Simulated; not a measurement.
# Barriers and T(E) in SiC/MgB2, part 4 of 5

Is SiC/MgB2 a contact for electrons or for holes? The semiconductor is SiC zinc blende(111), undoped, with its far face capped by hydrogen, and the metal is MgB2 AlB2(0001), in direct contact. After relaxation the nearest pair at the metal is Mg–Si at 3.01 Å, at a slant. The common net has a side of 3.097 Å, which strains the semiconductor by +0.0 % and the metal by +0.9 %, against typed lattice constants near PBE's. The first steps treat the bulk crystals alone.

PBE DFT, plane waves, PAW files (the session's first sound run).

So far. Step 4 (Relaxing the interfaces): The largest force component on a free atom ends at 0.021 eV/Å. At one or more of this run's solves the program warned of density in the dipole ramp over its bound, where dipole, forces and levels can be off. Step 5 (T(E) from the semiconductor into the metal, atomic …): The semiconductor's channels close between -0.50 and +0.95 eV. In the worse lead the potential repeats within 18 meV, which the program lets pass.

### Step 6. T(E) from the semiconductor into the metal, atomic planes in the barrier 10, gap between the electrodes 15.08 Å

Level of this step: PBE DFT, plane waves, PAW files; ballistic transmission by layer matching between semi-infinite leads.

System of this step: SiC/MgB2. The cell holds 53 atoms: 15 C, 15 Si, 8 Mg, 14 B and 1 H. Cell: a = 3.097 Å, b = 3.097 Å, c = 92.148 Å, α = 90.0°, β = 90.0°, γ = 120.0°. Regions: left electrode, 20 atoms (10 C and 10 Si); barrier, 10 atoms (5 C and 5 Si); right electrode, 22 atoms (8 Mg and 14 B). Vacuum lies along c.

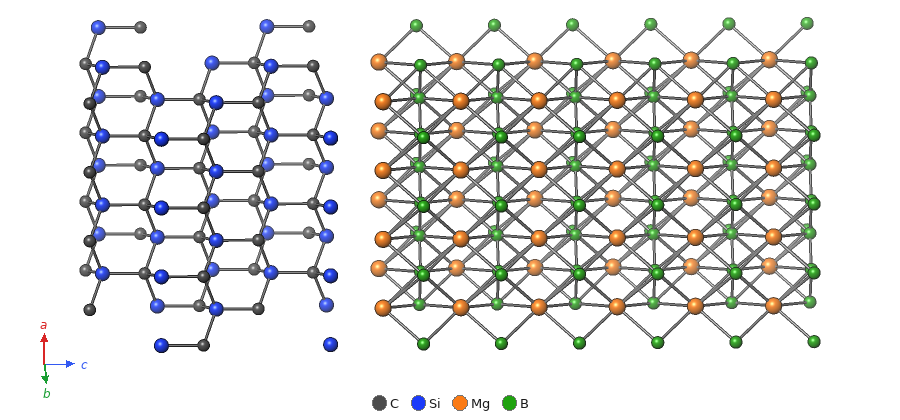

The cell of this step (carbon dark grey, silicon blue, magnesium orange, boron green, hydrogen pink). Drawn is a stretch of 32 Å of the 64 Å that the atoms span along c, seen along the normal of the ac plane, with neighbouring cells across it. Bonds to atoms that aren't drawn are left out.

More semiconductor under the metal, by copies of a relaxed pair of planes.

File input.yaml:

```yaml
crystal:
  lattice:
    - [3.097, 0.0, 0.0]
    - [-1.5485, 2.6820806755, 0.0]
    - [0.0, 0.0, 92.1478652379]
  atoms:
    - { symbol: C, position: [0.66666667, 0.33333333, 0.1638670626] }
    - { symbol: Si, position: [0.0, 0.0, 0.1707267911] }
    - { symbol: C, position: [0.0, 0.0, 0.1913085277] }
    - { symbol: Si, position: [0.33333333, 0.66666667, 0.1981682562] }
    - { symbol: C, position: [0.33333333, 0.66666667, 0.2187499928] }
    - { symbol: Si, position: [0.66666667, 0.33333333, 0.2256097213] }
    - { symbol: C, position: [0.66666667, 0.33333333, 0.246191458] }
    - { symbol: Si, position: [0.0, 0.0, 0.2530511865] }
    - { symbol: C, position: [0.0, 0.0, 0.2736329231] }
    - { symbol: Si, position: [0.33333333, 0.66666667, 0.2804926516] }
    - { symbol: C, position: [0.33333333, 0.66666667, 0.3010743882] }
    - { symbol: Si, position: [0.66666667, 0.33333333, 0.3079341167] }
    - { symbol: C, position: [0.66666667, 0.33333333, 0.3285158534] }
    - { symbol: Si, position: [0.0, 0.0, 0.3353755818] }
    - { symbol: C, position: [0.0, 0.0, 0.3559573185] }
    - { symbol: Si, position: [0.33333333, 0.66666667, 0.362817047] }
    - { symbol: C, position: [0.33333333, 0.66666667, 0.3833987836] }
    - { symbol: Si, position: [0.66666667, 0.33333333, 0.3902585121] }
    - { symbol: C, position: [0.66666667, 0.33333333, 0.4108290991] }
    - { symbol: Si, position: [0.0, 0.0, 0.4176938271] }
    - { symbol: C, position: [0.0, 0.0, 0.4382647247] }
    - { symbol: Si, position: [0.33333333, 0.66666667, 0.4451301919] }
    - { symbol: C, position: [0.33333333, 0.66666667, 0.465706802] }
    - { symbol: Si, position: [0.66666667, 0.33333333, 0.472552766] }
    - { symbol: C, position: [0.66666667, 0.33333333, 0.4931107433] }
    - { symbol: Si, position: [0.0, 0.0, 0.4999567073] }
    - { symbol: C, position: [0.0, 0.0, 0.5205146846] }
    - { symbol: Si, position: [0.33333333, 0.66666667, 0.5273606486] }
    - { symbol: C, position: [0.33333333, 0.66666667, 0.547918626] }
    - { symbol: Si, position: [0.66666667, 0.33333333, 0.5550862814] }
    - { symbol: Mg, position: [0.0, 0.0, 0.5813507054] }
    - { symbol: B, position: [0.33333333, 0.66666667, 0.6002879979] }
    - { symbol: B, position: [0.66666667, 0.33333333, 0.6004095582] }
    - { symbol: Mg, position: [0.0, 0.0, 0.6192794058] }
    - { symbol: B, position: [0.33333333, 0.66666667, 0.6383453114] }
    - { symbol: B, position: [0.66666667, 0.33333333, 0.6383453114] }
    - { symbol: Mg, position: [0.0, 0.0, 0.657411217] }
    - { symbol: B, position: [0.33333333, 0.66666667, 0.6764771226] }
    - { symbol: B, position: [0.66666667, 0.33333333, 0.6764771226] }
    - { symbol: Mg, position: [0.0, 0.0, 0.6955430282] }
    - { symbol: B, position: [0.33333333, 0.66666667, 0.7146089338] }
    - { symbol: B, position: [0.66666667, 0.33333333, 0.7146089338] }
    - { symbol: Mg, position: [0.0, 0.0, 0.7336748394] }
    - { symbol: B, position: [0.33333333, 0.66666667, 0.752740745] }
    - { symbol: B, position: [0.66666667, 0.33333333, 0.752740745] }
    - { symbol: Mg, position: [0.0, 0.0, 0.7718066507] }
    - { symbol: B, position: [0.33333333, 0.66666667, 0.7908725563] }
    - { symbol: B, position: [0.66666667, 0.33333333, 0.7908725563] }
    - { symbol: Mg, position: [0.0, 0.0, 0.8099384619] }
    - { symbol: B, position: [0.33333333, 0.66666667, 0.8290043675] }
    - { symbol: B, position: [0.66666667, 0.33333333, 0.8290043675] }
    - { symbol: Mg, position: [0.0, 0.0, 0.8480702731] }
    - { symbol: H, position: [0.66666667, 0.33333333, 0.1519297269] }
kpoints:
  mp_grid: { grid: [12, 12, 1] }
scf:
  occupations: { method: fermi_dirac, width: 0.1 }
  max_iter: 150
hamiltonian:
  xc: pbe
efield:
  axis: 3
  dipole_correction: true
output:
  transmission:
    kmesh: [18, 18]
    e_range: [-2.5, 2.5]
    de: 0.05
    leads: [[8, 10], [40, 43]]
  dos: { projected: true, e_range: [-6, 5], de: 0.05 }
  write_potential: true
  write_density: true
  volumetric_format: npy
```

Started as:

```sh
$ dft run input.yaml --threads 4 --pin off --max-ram 12288MiB --backend cpu --events-out ev --progress --plain --runs-dir out
```

Numbers of over 12 decimals in the logs are rounded to 6 here.

What it wrote:

```text
[...]
Crystal: 53 atoms, lattice volume = 765.417 Å³
Basis set: ecut = 420 eV, 14887 PW (Γ)
Bands: 175, of which v1, the nominal top of the filled ones, is band 122 counted from 1 (121 counted from 0)
Symmetry: 6 space group operations
[...]
k-points: 19 of 144 (time reversal used)
[...]
SCF iter   1: F=—  HF=-30898.508898 eV  |F-HF|=—  |Δ(HF+E_count)|=         —  Δρ=2.81e-3  dr2=3.48e0  ethr=1.77e-3  p=-0.079 e·Å  D=-1.88e-2 V/Å  ΔV_dip=1.73 eV  dr2_dipole=1.06e0  V_vac-E_F(+/−)=3.72/1.99 eV  ⟨swp⟩=8.5  Hψ=17988  notcnv=0  defer=412
[...]
SCF iter  25: F=-30898.406340 eV  HF=-30898.406340 eV  |F-HF|=1.55e-8  |Δ(HF+E_count)|=   4.11e-9  Δρ=7.90e-7  dr2=1.75e-8  ethr=4.12e-11  p=-0.026 e·Å  D=-6.15e-3 V/Å  ΔV_dip=0.57 eV  dr2_dipole=3.71e-10  V_vac-E_F(+/−)=4.25/3.68 eV  ⟨swp⟩=24.5  Hψ=18942  notcnv=0
SCF 1 converged in 25 iterations: F = -30898.406340 eV  dr2 = 1.75e-8
[...]
transmission: 222 of 2183 steps passed
transmission: 438 of 2183 steps passed
[...]
transmission: 2183 of 2183 steps passed
[...]
SCF converged after 25 iterations
Free energy (F): -30898.406340 eV
[...]
Internal energy: -30898.217373 eV  (E = F + TS)
E sigma→0 (E₀):  -30898.311857 eV
Entropy (-TS):   -0.188967 eV (-3.565 meV/atom)
Fermi energy:    5.501041 eV
Dipole field:    D = -0.006132 V/Å  (p = -0.025939 e·Å, saw-weighted, corrected)
Work function:   Φ+ = 4.2467 eV   Φ− = 3.6816 eV
[...]
--- Band table (eV; the first three rows and the last of 19) ---
  k-point 0: bands = [... 118 lower, 6.1714, 6.1714, 6.2233, 6.2233, 7.5949, 8.2037, 8.4588, 8.8192, ... 49 higher]
  k-point 1: bands = [... 118 lower, 5.7126, 5.8042, 5.8800, 5.9304, 7.6953, 8.2995, 8.5832, 8.9187, ... 49 higher]
  k-point 2: bands = [... 118 lower, 5.0834, 5.1708, 5.2424, 5.2900, 7.9955, 8.5663, 8.9376, 9.1926, ... 49 higher]
  k-point 18: bands = [... 118 lower, 4.3266, 4.6687, 4.9078, 5.1956, 5.6104, 5.8008, 6.3560, 6.4812, ... 49 higher]
--- Transmission ---
  basis      : 73 plane waves across, 59 finite elements along
  points     : 37, standing for a mesh of 18 x 18
[...]
channels       : 0.000000e0 a spin
[...]
slowest decay  : 0.1547 /Å at (0.0000, 0.0000)
[...]
channels       : 7.901235e-1 a spin
[...]
slowest decay  : 0.1123 /Å at (0.3333, 0.1111)
  junction   : crystal 0 to crystal 1, 34.07 to 64.40 Å
    transmission   : 0.000000e0 a spin
[...]
```

It took 3.8 min on 4 threads of Intel Xeon Platinum 8488C (Sapphire Rapids), shared host; peak memory 4.5 GiB.

This step gave:

```
free energy                      : -30898.4063 eV
Fermi energy                     : 5.501 eV
potential step in the lower lead : 11.1 meV
work function, upper face        : 4.247 eV
work function, lower face        : 3.682 eV
dipole moment                    : -0.02594 e·Å
dipole field                     : -0.006132 V/Å
```

One spin. Table of transmission, zone mean by energy, zero at the Fermi level:

| energy (eV) | transmission, zone mean |
| --- | --- |
| -2.500 | 0.391 |
| -2.000 | 0.250 |
| -1.500 | 0.113 |
| -1.000 | 0.00102 |
| -0.500 | 0 |
| 0.000 | 0 |
| 0.500 | 0 |
| 1.000 | 1.9e-4 |
| 1.500 | 0.0909 |
| 2.000 | 0.245 |
| 2.250 | 0.274 |
| 2.500 | 0.272 |

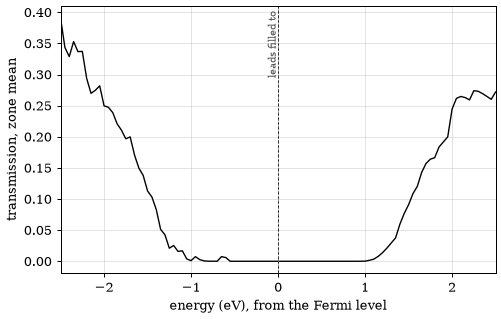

Transmission, zone mean against energy.

One spin. Open channels, zone mean against energy, zero at the Fermi level:

```
energy (eV)  lower lead  upper lead
    -2.5000        1.63        1.08
    -2.2500        1.61        1.06
    -2.0000        1.52       0.926
    -1.7500        1.39       0.855
    -1.5000        1.03       0.855
    -1.2500       0.676       0.762
    -1.0000       0.472       0.827
    -0.7500       0.287       0.920
    -0.5000      0.0278       0.809
    -0.2500           0       0.827
     0.0000           0       0.790
     0.2500           0       0.735
     0.5000           0       0.620
     0.7500           0       0.577
     1.0000     0.00926       0.596
     1.2500      0.0648       0.614
     1.5000       0.120       0.596
     1.7500       0.176       0.633
     2.0000       0.306       0.716
     2.2500       0.343       0.772
     2.5000       0.398       0.827
```

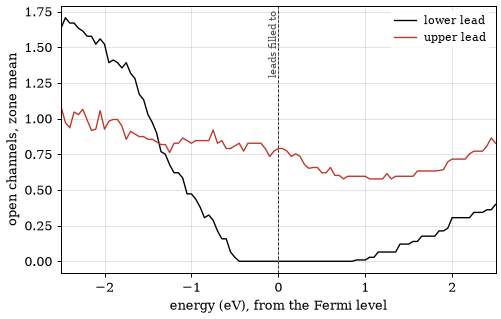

Open channels, zone mean, plotted against energy.

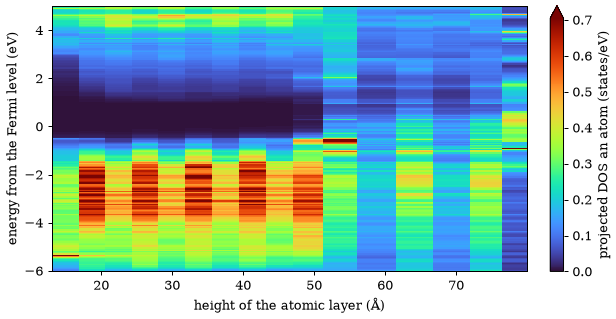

Projected DOS an atom over height of the atomic layer and energy from the Fermi level. Layers: H C Si C Si C Si C Si C Si C Si C Si C Si C Si C Si C Si C Si C Si C Si C Si Mg B2 Mg B2 Mg B2 Mg B2 Mg B2 Mg B2 Mg B2 Mg; projections on atoms miss part of the total, and the computed bands can run out at the top of the range; a column is the mean of 3 neighbouring layers, the last of those left over.

The semiconductor's channels close between -0.50 and +0.90 eV. In the worse lead the potential repeats within 18 meV, which the program lets pass.

### Step 7. The contact's transmission, atomic planes in the barrier 14, gap between the electrodes 20.13 Å

System of this step: SiC/MgB2. The cell holds 57 atoms: 17 C, 17 Si, 8 Mg, 14 B and 1 H. Cell: a = 3.097 Å, b = 3.097 Å, c = 97.198 Å, α = 90.0°, β = 90.0°, γ = 120.0°. Regions: left electrode, 20 atoms (10 C and 10 Si); barrier, 14 atoms (7 C and 7 Si); right electrode, 22 atoms (8 Mg and 14 B). Vacuum lies along c.

More semiconductor under the metal, by copies of a relaxed pair of planes.

File input.yaml:

```yaml
crystal:
  lattice:
    - [3.097, 0.0, 0.0]
    - [-1.5485, 2.6820806755, 0.0]
    - [0.0, 0.0, 97.1982946207]
  atoms:
    - { symbol: C, position: [0.66666667, 0.33333333, 0.1553525199] }
    - { symbol: Si, position: [0.0, 0.0, 0.1618558165] }
    - { symbol: C, position: [0.0, 0.0, 0.1813681248] }
    - { symbol: Si, position: [0.33333333, 0.66666667, 0.1878714214] }
    - { symbol: C, position: [0.33333333, 0.66666667, 0.2073837297] }
    - { symbol: Si, position: [0.66666667, 0.33333333, 0.2138870263] }
    - { symbol: C, position: [0.66666667, 0.33333333, 0.2333993346] }
    - { symbol: Si, position: [0.0, 0.0, 0.2399026312] }
    - { symbol: C, position: [0.0, 0.0, 0.2594149395] }
    - { symbol: Si, position: [0.33333333, 0.66666667, 0.2659182361] }
    - { symbol: C, position: [0.33333333, 0.66666667, 0.2854305445] }
    - { symbol: Si, position: [0.66666667, 0.33333333, 0.291933841] }
    - { symbol: C, position: [0.66666667, 0.33333333, 0.3114461494] }
    - { symbol: Si, position: [0.0, 0.0, 0.3179494459] }
    - { symbol: C, position: [0.0, 0.0, 0.3374617543] }
    - { symbol: Si, position: [0.33333333, 0.66666667, 0.3439650508] }
    - { symbol: C, position: [0.33333333, 0.66666667, 0.3634773592] }
    - { symbol: Si, position: [0.66666667, 0.33333333, 0.3699806557] }
    - { symbol: C, position: [0.66666667, 0.33333333, 0.3894823937] }
    - { symbol: Si, position: [0.0, 0.0, 0.3959904301] }
    - { symbol: C, position: [0.0, 0.0, 0.4154924626] }
    - { symbol: Si, position: [0.33333333, 0.66666667, 0.4220011997] }
    - { symbol: C, position: [0.33333333, 0.66666667, 0.4415086478] }
    - { symbol: Si, position: [0.66666667, 0.33333333, 0.4479988951] }
    - { symbol: C, position: [0.66666667, 0.33333333, 0.4674886787] }
    - { symbol: Si, position: [0.0, 0.0, 0.473978926] }
    - { symbol: C, position: [0.0, 0.0, 0.4934687095] }
    - { symbol: Si, position: [0.33333333, 0.66666667, 0.4999589568] }
    - { symbol: C, position: [0.33333333, 0.66666667, 0.5194487404] }
    - { symbol: Si, position: [0.66666667, 0.33333333, 0.5259389876] }
    - { symbol: C, position: [0.66666667, 0.33333333, 0.5454287712] }
    - { symbol: Si, position: [0.0, 0.0, 0.5519190185] }
    - { symbol: C, position: [0.0, 0.0, 0.571408802] }
    - { symbol: Si, position: [0.33333333, 0.66666667, 0.5782040257] }
    - { symbol: Mg, position: [0.66666667, 0.33333333, 0.6031037485] }
    - { symbol: B, position: [0.0, 0.0, 0.6210570582] }
    - { symbol: B, position: [0.33333333, 0.66666667, 0.6211723022] }
    - { symbol: Mg, position: [0.66666667, 0.33333333, 0.6390616713] }
    - { symbol: B, position: [0.0, 0.0, 0.6571369113] }
    - { symbol: B, position: [0.33333333, 0.66666667, 0.6571369113] }
    - { symbol: Mg, position: [0.66666667, 0.33333333, 0.6752121513] }
    - { symbol: B, position: [0.0, 0.0, 0.6932873913] }
    - { symbol: B, position: [0.33333333, 0.66666667, 0.6932873913] }
    - { symbol: Mg, position: [0.66666667, 0.33333333, 0.7113626312] }
    - { symbol: B, position: [0.0, 0.0, 0.7294378712] }
    - { symbol: B, position: [0.33333333, 0.66666667, 0.7294378712] }
    - { symbol: Mg, position: [0.66666667, 0.33333333, 0.7475131112] }
    - { symbol: B, position: [0.0, 0.0, 0.7655883512] }
    - { symbol: B, position: [0.33333333, 0.66666667, 0.7655883512] }
    - { symbol: Mg, position: [0.66666667, 0.33333333, 0.7836635912] }
    - { symbol: B, position: [0.0, 0.0, 0.8017388311] }
    - { symbol: B, position: [0.33333333, 0.66666667, 0.8017388311] }
    - { symbol: Mg, position: [0.66666667, 0.33333333, 0.8198140711] }
    - { symbol: B, position: [0.0, 0.0, 0.8378893111] }
    - { symbol: B, position: [0.33333333, 0.66666667, 0.8378893111] }
    - { symbol: Mg, position: [0.66666667, 0.33333333, 0.8559645511] }
    - { symbol: H, position: [0.66666667, 0.33333333, 0.1440354489] }
kpoints:
  mp_grid: { grid: [12, 12, 1] }
scf:
  occupations: { method: fermi_dirac, width: 0.1 }
  max_iter: 150
hamiltonian:
  xc: pbe
efield:
  axis: 3
  dipole_correction: true
output:
  transmission:
    kmesh: [18, 18]
    e_range: [-2.5, 2.5]
    de: 0.05
    leads: [[8, 10], [44, 47]]
  dos: { projected: true, e_range: [-6, 5], de: 0.05 }
  write_potential: true
  write_density: true
  volumetric_format: npy
```

What it wrote:

```text
[...]
Crystal: 57 atoms, lattice volume = 807.368 Å³
Basis set: ecut = 420 eV, 15709 PW (Γ)
Bands: 187, of which v1, the nominal top of the filled ones, is band 130 counted from 1 (129 counted from 0)
Symmetry: 6 space group operations
[...]
k-points: 19 of 144 (time reversal used)
[...]
points     : 37, standing for a mesh of 18 x 18
[...]
channels       : 0.000000e0 a spin
[...]
slowest decay  : 0.1558 /Å at (0.0000, 0.0000)
[...]
channels       : 7.901235e-1 a spin
[...]
slowest decay  : 0.1123 /Å at (0.3333, 0.1111)
  junction   : crystal 0 to crystal 1, 36.59 to 69.45 Å
    transmission   : 0.000000e0 a spin
[...]
[key lines of the parts left out:]
SCF converged after 16 iterations
Free energy (F): -32672.726654 eV
Fermi energy:    5.730586 eV
Dipole field:    D = -0.006042 V/Å  (p = -0.026959 e·Å, saw-weighted, corrected)
Work function:   Φ+ = 4.2512 eV   Φ− = 3.6640 eV
```

Run time: 4.4 min. Hardware: 4 threads; peak memory 5 GiB.

One spin. Table of transmission, zone mean by energy, zero at the Fermi level:

```
energy (eV)  transmission, zone mean
    -2.5000                    0.390
    -2.2500                    0.334
    -2.0000                    0.254
    -1.7500                    0.195
    -1.5000                    0.114
    -1.2500                   0.0214
    -1.0000                  0.00104
    -0.7500                   1.2e-4
    -0.5000                        0
    -0.2500                        0
     0.0000                        0
     0.2500                        0
     0.5000                        0
     0.7500                        0
     1.0000                   1.9e-4
     1.2500                   0.0209
     1.5000                   0.0922
     1.7500                    0.164
     2.0000                    0.248
     2.2500                    0.275
     2.5000                    0.274
```

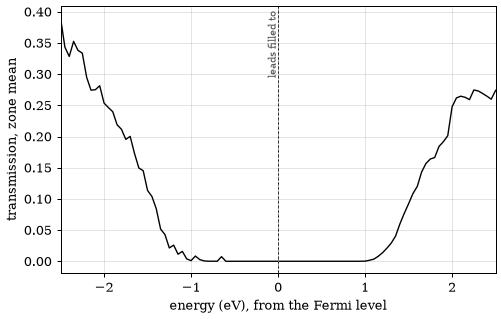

Transmission, zone mean against energy.

The semiconductor's channels close between -0.50 and +0.90 eV. In the worse lead the potential repeats within 18 meV, which the program lets pass.

### Step 8. The series together

Times are for 4 threads of Intel Xeon Platinum 8488C (Sapphire Rapids), shared host. The series side by side:

| no. | gap between the electrodes (Å) | potential step in the lower lead (meV) | time | memory (GiB) |
| --- | --- | --- | --- | --- |
| 1 | 10.03 | 12.3 | 2.8 min | 4.0 |
| 2 | 15.08 | 11.1 | 3.8 min | 4.5 |
| 3 | 20.13 | 9.8 | 4.4 min | 5.0 |

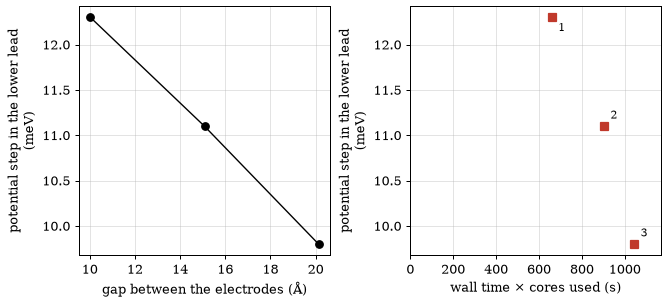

The series as plots; the last panel sets the first result against cost, with the runs numbered as in the table.

The runs together. Table of transmission, zone mean by energy, zero at the Fermi level:

```csv
energy (eV),10.03,15.08,20.13
-2.5000,0.392,0.391,0.390
-2.2500,0.337,0.337,0.334
-2.0000,0.249,0.250,0.254
-1.7500,0.203,0.197,0.195
-1.5000,0.115,0.113,0.114
-1.2500,0.0249,0.0210,0.0214
-1.0000,0.00116,0.00102,0.00104
-0.7500,1.1e-4,1.2e-4,1.2e-4
-0.5000,0,0,0
-0.2500,0,0,0
0.0000,0,0,0
0.2500,0,0,0
0.5000,0,0,0
0.7500,0,0,0
1.0000,1.8e-4,1.9e-4,1.9e-4
1.2500,0.0209,0.0211,0.0209
1.5000,0.0909,0.0909,0.0922
1.7500,0.164,0.164,0.164
2.0000,0.234,0.245,0.248
2.2500,0.272,0.274,0.275
2.3000,0.272,0.273,0.273
2.5000,0.269,0.272,0.274
```

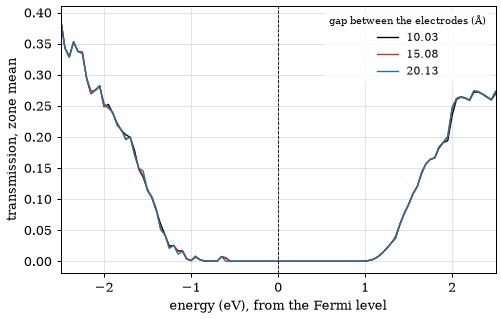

Transmission, zone mean against energy.

[end of part 4 of 5]

[Logs are printed without paths, hosts, clocks, repeated set-up lines and the standing remarks that a program may print on its own settings, such as how far it seeks lower states.]

[Hosts, paths, dates, database ids (printed as entryN), source tags and the programs' standing remarks are cut or masked in the printed files.]
